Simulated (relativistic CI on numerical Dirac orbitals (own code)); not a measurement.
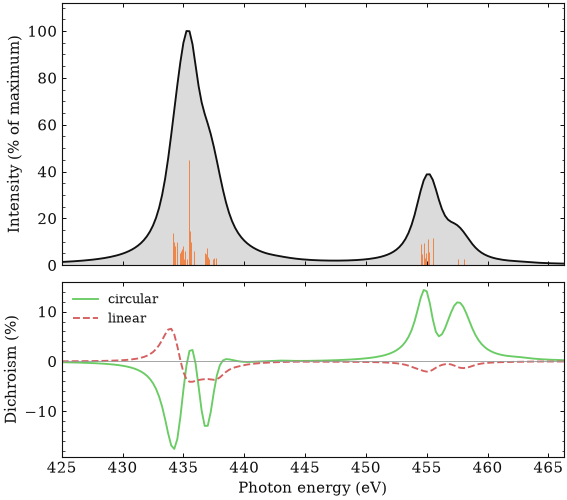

Computed core-level spectrum (absorption) of an ion of charge +4 in a field of D3d symmetry with 10Dq = 22,000, Dσ = 860, Dτ = 70 cm⁻¹. Sticks are the strongest transitions, on a scale of their own. Multiplet model: relativistic Dirac–Coulomb–Breit theory, one configuration a step, Slater integrals scaled by 0.8, 80 K, Voigt broadening (Lorentzian 2 eV, Gaussian 0.4 eV full widths), computed with a radial Dirac CI code. Dichroism is for the ground state at zero temperature, magnetised by an exchange field of 10 meV on Sz (linear: z less the mean of x and y).

### Which element and which edge or line is it?

M₂,₃ X-ray absorption of Tc⁴⁺, initial configuration [Kr] 4d³. The main maxima lie at 435.4 eV (100) and 455.1 eV (39), heights in % of the largest; the centroid is at 441.0 eV. The lower edge holds 0.74 of the intensity (branching ratio, edges parted at 450 eV), and the core spin-orbit splitting of the orbitals is 20.2 eV. The ground state has S = 1.50. The circular dichroism (Δm = −1 less Δm = +1) is largest at 434.2 eV, −18 % of the isotropic maximum; its integrals over the lower and upper edge are −0.029 and 0.038 of the sum over the three polarisations. The magnetised ground state has ⟨Lz⟩ = 0.22 and ⟨Sz⟩ = −1.49.

Note: free-ion energies, so absolute edge positions are off by a few eV from solids.
